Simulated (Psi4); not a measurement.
CH$_{3}$ClF$_{2}$Si: energy and gradient calculation

The run: energy and gradient calculation of CH$_{3}$ClF$_{2}$Si. Method and program: HF/def2-SVP, RHF (Psi4 1.11).

A bond length was changed on purpose from its optimised value.

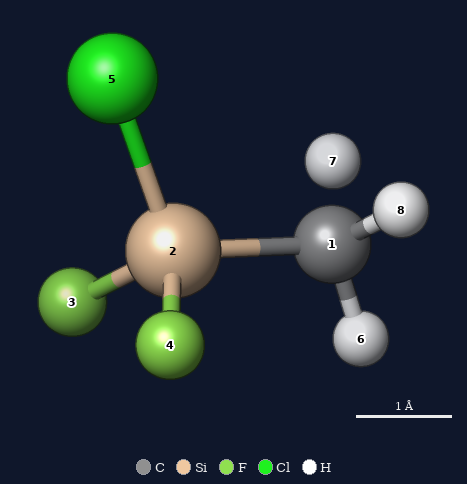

*The structure as given in the input (ball-and-stick view, seen at a tilt; atoms are numbered from 1 in the order of the input). Sticks are drawn by distance; a stretched bond gets none, so the picture shows separate pieces.*

### Input file (calc.py)
```python
import psi4

psi4.set_memory(2200000000)
psi4.set_num_threads(1)
psi4.core.set_output_file('ch3clf2si.out', False)

molecule = psi4.geometry("""
C     -0.828990    -0.412819     0.205841
Si     0.670110     0.037581    -0.745559
F      1.966510    -0.586119    -0.087259
F      0.595710    -0.529419    -2.220559
Cl     0.942610     2.044681    -0.867259
H     -0.937590    -1.499219     0.243441
H     -0.740200     0.080400     1.533400
H     -1.719290     0.010981    -0.262259
symmetry c1
""")

psi4.set_options({
    'basis': 'def2-SVP',
    'puream': True,
    'e_convergence': 1e-09,
    'd_convergence': 1e-08,
    'scf_type': 'pk',
})

result, w = psi4.gradient("scf", return_wfn=True)
print('gradient / Eh bohr^-1')
print(result.np.round(6))
print(f'energy = {w.energy():.10f} Eh')
```

Command:
```bash
python calc.py
```

### What the program printed
```
gradient() will perform analytic gradient computation.

   => Loading Basis Set <=

    Name: DEF2-SVP
    Role: ORBITAL
    Keyword: BASIS

         ---------------------------------------------------------
                                   SCF
                              RHF Reference
                        1 Threads,   2098 MiB Core
         ---------------------------------------------------------

  ==> Geometry <==

    Molecular point group: c1
    Full point group: C1

    Geometry (in Angstrom), charge = 0, multiplicity = 1:

       Center              X                  Y                   Z               Mass
    ------------   -----------------  -----------------  -----------------  -----------------
         C           -1.579348805658    -0.800737898460     0.990845097010    12.000000000000
         SI          -0.080248805658    -0.350337898460     0.039445097010    27.976926534650
         F            1.216151194342    -0.974037898460     0.697745097010    18.998403162730
         F           -0.154648805658    -0.917337898460    -1.435554902990    18.998403162730
         CL           0.192251194342     1.656762101540    -0.082254902990    34.968852682000
         H           -1.687948805658    -1.887137898460     1.028445097010     1.007825032230
         H           -1.490558805658    -0.307518898460     2.318404097010     1.007825032230
         H           -2.469648805658    -0.376937898460     0.522745097010     1.007825032230

  Running in c1 symmetry.

  Rotational constants: A =      0.12388  B =      0.08009  C =      0.07655 [cm^-1]
  Rotational constants: A =   3713.97074  B =   2400.98913  C =   2294.92451 [MHz]
  Nuclear repulsion =  313.559979067370023

  Charge       = 0
  Multiplicity = 1
  Electrons    = 58
  Nalpha       = 29
  Nbeta        = 29

  ==> Algorithm <==

  SCF Algorithm Type is PK.
  DIIS enabled.
  MOM disabled.
  Fractional occupation disabled.
  Guess Type is SAD.
  Energy threshold   = 1.00e-09
  Density threshold  = 1.00e-08
  Integral threshold = 1.00e-12

  ==> Primary Basis <==

  Basis Set: DEF2-SVP
    Blend: DEF2-SVP
    Number of shells: 43
    Number of basis functions: 93
    Number of Cartesian functions: 98
    Spherical Harmonics?: true
    Max angular momentum: 2

  ==> Integral Setup <==

  Using in-core PK algorithm.
   Calculation information:
      Number of atoms:                   8
      Number of AO shells:              43
      Number of primitives:             87
      Number of atomic orbitals:        98
      Number of basis functions:        93

      Integral cutoff                 1.00e-12
      Number of threads:                 1

  Performing in-core PK
  Using 19110012 doubles for integral storage.
  We computed 382427 shell quartets total.
  Whereas there are 447931 unique shell quartets.

  ==> DiskJK: Disk-Based J/K Matrices <==

    J tasked:                  Yes
    K tasked:                  Yes
    wK tasked:                  No
    Memory [MiB]:             1573
    Schwarz Cutoff:          1E-12

  Minimum eigenvalue in the overlap matrix is 1.1127702688E-02.
  Reciprocal condition number of the overlap matrix is 2.2406639031E-03.
    Using symmetric orthogonalization.

  ==> Pre-Iterations <==

  SCF Guess: Superposition of Atomic Densities via on-the-fly atomic UHF (no occupation information).

   -------------------------
    Irrep   Nso     Nmo
   -------------------------
     A         93      93
   -------------------------
    Total      93      93
   -------------------------

  ==> Iterations <==

                        Total Energy        Delta E     RMS |[F,P]|

   @RHF iter SAD:  -985.78197258080297   -9.85782e+02   0.00000e+00
   @RHF iter   1:  -986.54918397028280   -7.67211e-01   5.04840e-03 DIIS/ADIIS
   @RHF iter   2:  -986.63266923968501   -8.34853e-02   2.73369e-03 DIIS/ADIIS
   @RHF iter   3:  -986.65545519878299   -2.27860e-02   3.71361e-04 DIIS/ADIIS
   @RHF iter   4:  -986.65650609006821   -1.05089e-03   1.23028e-04 DIIS/ADIIS
   @RHF iter   5:  -986.65661682697134   -1.10737e-04   2.92047e-05 DIIS
   @RHF iter   6:  -986.65662388508019   -7.05811e-06   5.75580e-06 DIIS
   @RHF iter   7:  -986.65662422348737   -3.38407e-07   1.55676e-06 DIIS
   @RHF iter   8:  -986.65662424898096   -2.54936e-08   4.65917e-07 DIIS
   @RHF iter   9:  -986.65662425160417   -2.62321e-09   1.04348e-07 DIIS
   @RHF iter  10:  -986.65662425171956   -1.15392e-10   2.98005e-08 DIIS
   @RHF iter  11:  -986.65662425172627   -6.70752e-12   9.05037e-09 DIIS
  Energy and wave function converged.

  ==> Post-Iterations <==

    Orbital Energies [Eh]
    ---------------------

    Doubly Occupied:

       1A   -104.803587     2A    -68.886795     3A    -26.303946
       4A    -26.301314     5A    -11.276615     6A    -10.568704
       7A     -8.043226     8A     -8.040617     9A     -8.040599
      10A     -6.244841    11A     -4.357593    12A     -4.357146
      13A     -4.354881    14A     -1.600030    15A     -1.578335
      16A     -1.116658    17A     -0.957891    18A     -0.794920
      19A     -0.734630    20A     -0.709869    21A     -0.705529
      22A     -0.677913    23A     -0.659290    24A     -0.608101
      25A     -0.585390    26A     -0.533363    27A     -0.502566
      28A     -0.485375    29A     -0.478703

    Virtual:

      30A      0.131064    31A      0.186992    32A      0.215765
      33A      0.234279    34A      0.238142    35A      0.249155
      36A      0.327152    37A      0.333521    38A      0.512825
      39A      0.566938    40A      0.590063    41A      0.606823
      42A      0.617847    43A      0.636909    44A      0.745981
      45A      0.754161    46A      0.764924    47A      0.806999
      48A      0.846231    49A      0.861798    50A      0.890256
      51A      0.967015    52A      0.986046    53A      1.043859
      54A      1.062445    55A      1.064384    56A      1.093894
      57A      1.144179    58A      1.225059    59A      1.237103
      60A      1.242746    61A      1.482001    62A      1.483493
      63A      1.513807    64A      1.527041    65A      1.547163
      66A      1.582953    67A      1.650172    68A      1.689477
      69A      1.708762    70A      1.763970    71A      1.801466
      72A      1.976142    73A      1.989841    74A      1.995307
      75A      2.099825    76A      2.156175    77A      2.211475
      78A      2.398680    79A      2.555850    80A      2.680405
      81A      2.729671    82A      3.124077    83A      3.242445
      84A      3.408521    85A      3.420181    86A      3.428227
      87A      3.430962    88A      3.438425    89A      3.536866
      90A      3.560297    91A      3.665706    92A      3.900760
      93A      4.002044

    Final Occupation by Irrep:
              A
    DOCC [    29 ]
    NA   [    29 ]
    NB   [    29 ]

  @RHF Final Energy:  -986.65662425172627

   => Energetics <=

    Nuclear Repulsion Energy =            313.5599790673700227
    One-Electron Energy =               -1991.8163513517256433
    Two-Electron Energy =                 691.5997480326293498
    Total Energy =                       -986.6566242517262708

Computation Completed

Properties will be evaluated at   0.000000,   0.000000,   0.000000 [a0]

Properties computed using the SCF density matrix

 Multipole Moments:

 ------------------------------------------------------------------------------------
     Multipole            Electronic (a.u.)      Nuclear  (a.u.)        Total (a.u.)
 ------------------------------------------------------------------------------------

 L = 1.  Multiply by 2.5417464519 to convert [e a0] to [Debye]
 Dipole X            :          5.6593322           -6.4740897           -0.8147575
 Dipole Y            :          1.9944003           -2.1508468           -0.1564465
 Dipole Z            :         -3.9472835            4.3998014            0.4525179
 Magnitude           :                                                    0.9450279

 ------------------------------------------------------------------------------------

	total time  =          1 seconds =       0.02 minutes

         ------------------------------------------------------------
                                   SCF GRAD
         ------------------------------------------------------------

  ==> Geometry <==

    Molecular point group: c1
    Full point group: C1

    Geometry (in Angstrom), charge = 0, multiplicity = 1:

       Center              X                  Y                   Z               Mass
    ------------   -----------------  -----------------  -----------------  -----------------
         C           -1.579348805658    -0.800737898460     0.990845097010    12.000000000000
         SI          -0.080248805658    -0.350337898460     0.039445097010    27.976926534650
         F            1.216151194342    -0.974037898460     0.697745097010    18.998403162730
         F           -0.154648805658    -0.917337898460    -1.435554902990    18.998403162730
         CL           0.192251194342     1.656762101540    -0.082254902990    34.968852682000
         H           -1.687948805658    -1.887137898460     1.028445097010     1.007825032230
         H           -1.490558805658    -0.307518898460     2.318404097010     1.007825032230
         H           -2.469648805658    -0.376937898460     0.522745097010     1.007825032230

  Nuclear repulsion =  313.559979067370023

  ==> Basis Set <==

  Basis Set: DEF2-SVP
    Blend: DEF2-SVP
    Number of shells: 43
    Number of basis functions: 93
    Number of Cartesian functions: 98
    Spherical Harmonics?: true
    Max angular momentum: 2

  ==> DirectJKGrad: Integral-Direct SCF Gradients <==

    Gradient:                    1
    J tasked:                  Yes
    K tasked:                  Yes
    wK tasked:                  No
    Integrals threads:           1
    Schwarz Cutoff:          1E-12

  -Total Gradient:
     Atom            X                  Y                   Z
    ------   -----------------  -----------------  -----------------
       1       -0.002199531480    -0.028175336002    -0.081384821637
       2        0.001669573571    -0.006314123959    -0.008121702001
       3       -0.006908813743     0.003968854501    -0.002515568748
       4        0.000814008627     0.003775778291     0.007733882813
       5       -0.000809400717    -0.005113451746     0.001016327687
       6        0.000543226418    -0.001705314058    -0.005458261501
       7        0.006310722079     0.035114476556     0.094218999817
       8        0.000580215246    -0.001550883591    -0.005488856431

	total time  =          2 seconds =       0.03 minutes
```

### Standard output
```
gradient / Eh bohr^-1
[[-0.0022   -0.028175 -0.081385]
 [ 0.00167  -0.006314 -0.008122]
 [-0.006909  0.003969 -0.002516]
 [ 0.000814  0.003776  0.007734]
 [-0.000809 -0.005113  0.001016]
 [ 0.000543 -0.001705 -0.005458]
 [ 0.006311  0.035114  0.094219]
 [ 0.00058  -0.001551 -0.005489]]
energy = -986.6566242517 Eh
```

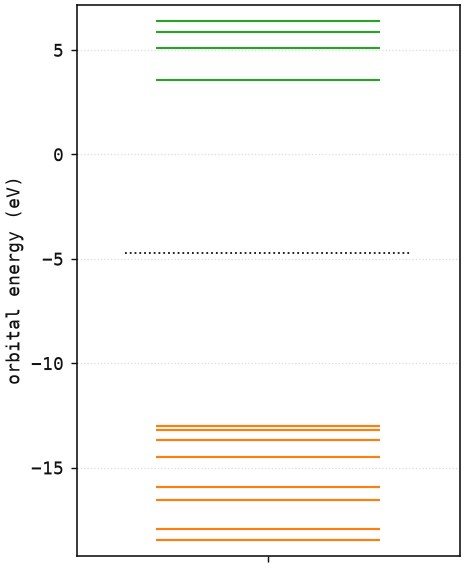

*Orbital energies near the frontier; the dotted line parts filled from empty levels, and levels within 0.02 eV of each other stand side by side.*

Highest filled −13.03 eV, lowest empty 3.57 eV, 16.60 eV apart.

### Summary

| quantity | value |
| --- | --- |
| outcome | converged |
| total energy | −986.656624 hartree |
| basis functions | 93 |
| largest force | 5.181 eV/Å |
| HOMO | −13.03 eV |
| LUMO | 3.57 eV |
| dipole moment | 2.40 D |
| hardware | 1 thread of AMD EPYC (Zen 5), 32 GiB of memory available, shared host |
| wall time | 3.9 s |
| peak memory | 0.33 GiB |
